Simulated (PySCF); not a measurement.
# CHN: single-point calculation

- system: CHN (hydrogen isocyanide)
- method: QCISD(T)/STO-6G, RHF (PySCF 2.14.0)

A bond length was changed on purpose from its optimised value.

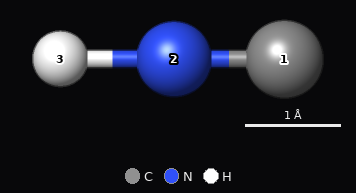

*The structure as given in the input (ball-and-stick view, seen on its broad side; atoms are numbered from 1 in the order of the input).*

Bond lengths as drawn: C–N 1.16 Å and H–N 1.20 Å.

**The input (run.py)**
```python
from pyscf import gto, scf, cc

mol = gto.M(
    atom='''
C     -0.735623     1.042628    -0.284977
N     -0.080743     0.115038    -0.031237
H      0.592060    -0.839450     0.229340
''',
    max_memory=1860,
    basis='sto-6g',
    verbose=3,
    spin=0,
)

mf = scf.RHF(mol)
mf.conv_tol = 1e-10
mf.kernel()
if not mf.converged:
    mf = mf.newton().run(mf.mo_coeff, mf.mo_occ)

mycc = cc.QCISD(mf, frozen=2)
mycc.kernel()
e_t = mycc.qcisd_t()
energy = mycc.e_tot + e_t
print(f'total energy: {energy:.8f} hartree')
```

Hardware: 1 thread of AMD EPYC (Zen 5), 128 GiB of memory available, shared host.

Launch command:
```bash
OMP_NUM_THREADS=1 python run.py
```

**Log**
```
converged SCF energy = -92.5138985185257
E(QCISD) = -92.66716259215679  E_corr = -0.1532640736310428
QCISD(T) correction = -0.00376620707947006
total energy: -92.67092880 hartree
```

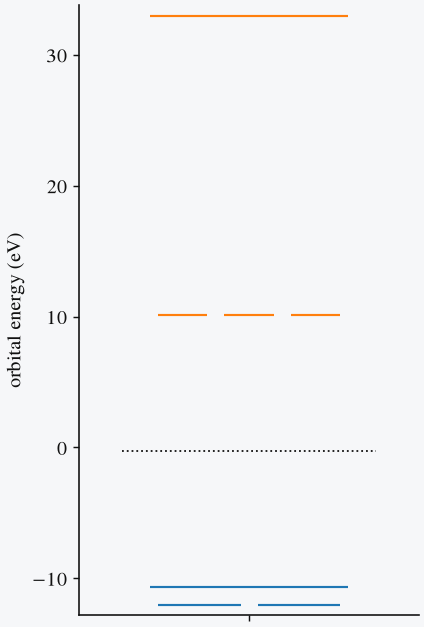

*Orbital energies near the frontier (SCF reference); the dotted line parts filled from empty levels, and levels within 0.02 eV of each other stand side by side.*

Highest filled −10.64 eV, lowest empty 10.09 eV, 20.73 eV apart.

**Key numbers**

| quantity | value |
| --- | --- |
| outcome | converged |
| total energy | −92.670929 hartree |
| SCF energy | −92.513899 hartree |
| correlation energy | −0.157030 hartree |
| (T) correction | −0.003766 hartree |
| basis functions | 11 |
| T1 diagnostic | 0.023 |
| HOMO of the SCF reference | −10.64 eV |
| LUMO of the SCF reference | 10.09 eV |
| peak memory | 0.1 GiB |

**Remarks**

The record of the run, not the program, notes: large T1 diagnostic.

Time and hardware: the PySCF run behind this (3 atoms in its input) needed 0.38 s on one thread of AMD EPYC 9R45 (Zen 5). The machine was shared with other jobs, which can slow a run.
